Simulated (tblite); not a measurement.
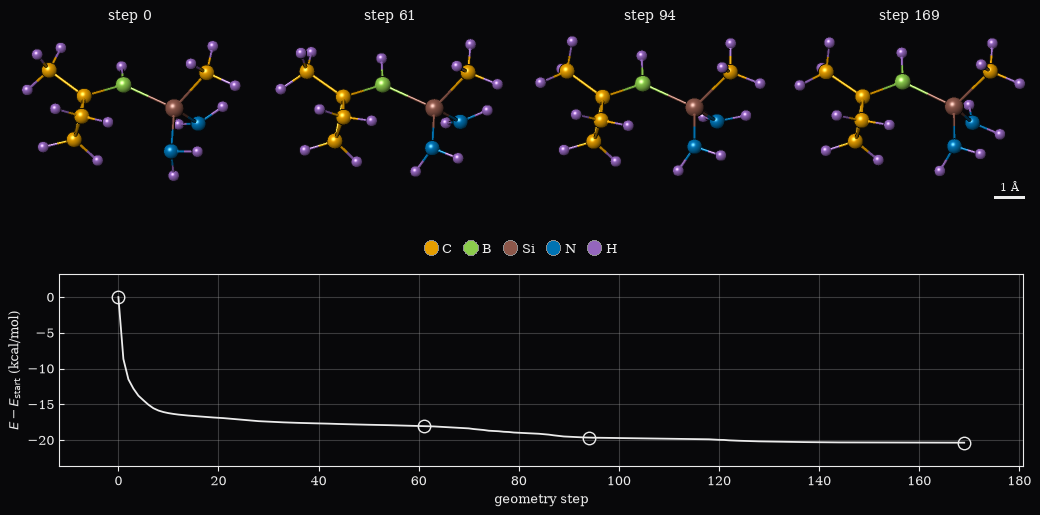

Frames of a relaxation of C₅H₁₅BN₂Si, marked on the history of the run. A ball-and-stick model, seen at a tilt.

Computed with tblite, GFN2-xTB geometry optimisation, gas phase. 

Q: What happens along the run?

A: The largest move after the best rigid fit is that of an H atom, 1.01 Å. By element the largest moves are H 1.01 Å, N 0.22 Å, C 0.20 Å, B 0.11 Å, Si 0.06 Å. Among the contacts that change: C–Si 1.838 → 1.923 Å, N–Si 1.805 → 1.755 Å, H–N 1.055 → 1.008 Å, C–H 1.125 → 1.078 Å. Bond angles that change, for instance: Si–N–H 105.1° → 117.8°, Si–N–H 106.2° → 118.2°, C–Si–N 108.0° → 100.9°. Among other motions, torsion angles change about N–Si by about 60°, C–C by about 55°, N–Si by about 25°. The energy falls by 20.4 kcal/mol in 169 geometry steps. From step 0 to 61: an H atom moves most (0.75 Å), energy −18.0 kcal/mol. From step 61 to 94: an H atom moves most (0.74 Å), energy −1.61 kcal/mol. From step 94 to 169: an H atom moves most (0.67 Å), energy −0.71 kcal/mol.

Timing: the GFN2-xTB geometry optimisation behind this (24 atoms in its input) took 3 s of wall time on one thread of Arm Neoverse N1, with a peak memory of 0.18 GiB. The host was shared with other jobs, which can slow a run.
